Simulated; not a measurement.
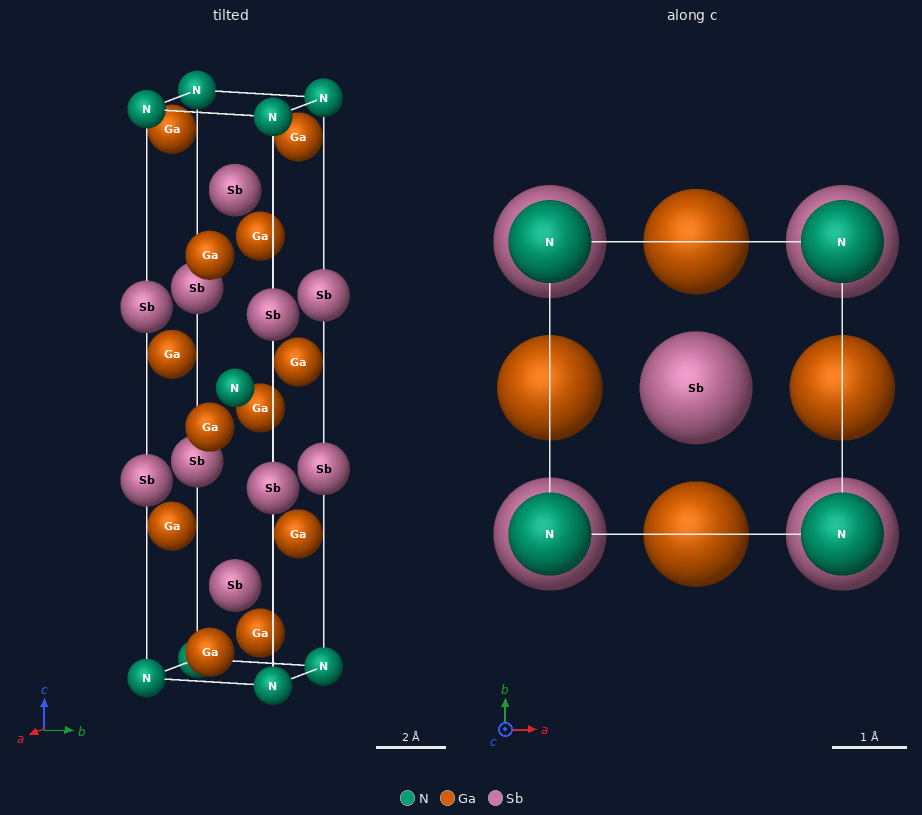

The image is a spheres-only drawing of a crystal, viewed slightly off an axis and along the c axis. The wireframe shows the conventional unit cell.

Ga3Sb2N, space group I-4m2 (No. 119), a = 3.965 Å, b = 3.965 Å, c = 16.759 Å, α = 90.00°, β = 90.00°, γ = 90.00°. The structure was taken from a structure type filled with these elements by a generator (whether the compound takes this form wasn't checked). Earlier steps of the study, as a rule a relaxation of our own, may have changed the cell and positions, so they can lie some per cent off the listed ones. It went into a calculation with the program.

This one geometry was computed with an electronic-structure code (DFT, plane waves, PAW) at three levels of theory: PBE with spin-orbit coupling, r2SCAN and PBE. It was relaxed beforehand with r2SCAN.

**Which level gives the highest pressure at this volume, and what does that say about its equilibrium volume?**

Highest: PBE with spin-orbit coupling (2.6 GPa) and PBE (2.6 GPa), which points to the largest equilibrium volume. Lowest, with the smallest volume: r2SCAN (0.0 GPa). Levels within 0.5 GPa of each other can't be told apart.

**How does the band gap change with the level of theory?**

All levels give a metal, though semilocal functionals underestimate gaps and can close a small one.

**Collect the results in a table.**

| level | cutoff (eV) | k-mesh of the run's cell | gap (eV) | pressure (GPa) |
| --- | --- | --- | --- | --- |
| PBE with spin-orbit coupling | 420 | 10×10×10 | metal | 2.6 |
| r2SCAN | 500 | 10×10×10 | metal | 0.0 |
| PBE | 420 | 10×10×10 | metal | 2.6 |

Gaps are taken on the k-mesh, the band path or extra points of each run.

Cost: 3 timed runs behind this (inputs of 6 atoms) took 36 s to 3.7 min of wall time each, on 4 threads of Intel Xeon at 2.5 GHz (Skylake/Cascade Lake). For example: PBE band structure, 36 s; r2SCAN single point, 80 s. Launch command: `dft run input.yaml --threads 4 --pin off --max-ram 6451MiB --backend cpu --events-out ev --progress --plain --runs-dir out`. This isn't a like-for-like benchmark. The hosts were shared, so the times are rough. The program was a development build.
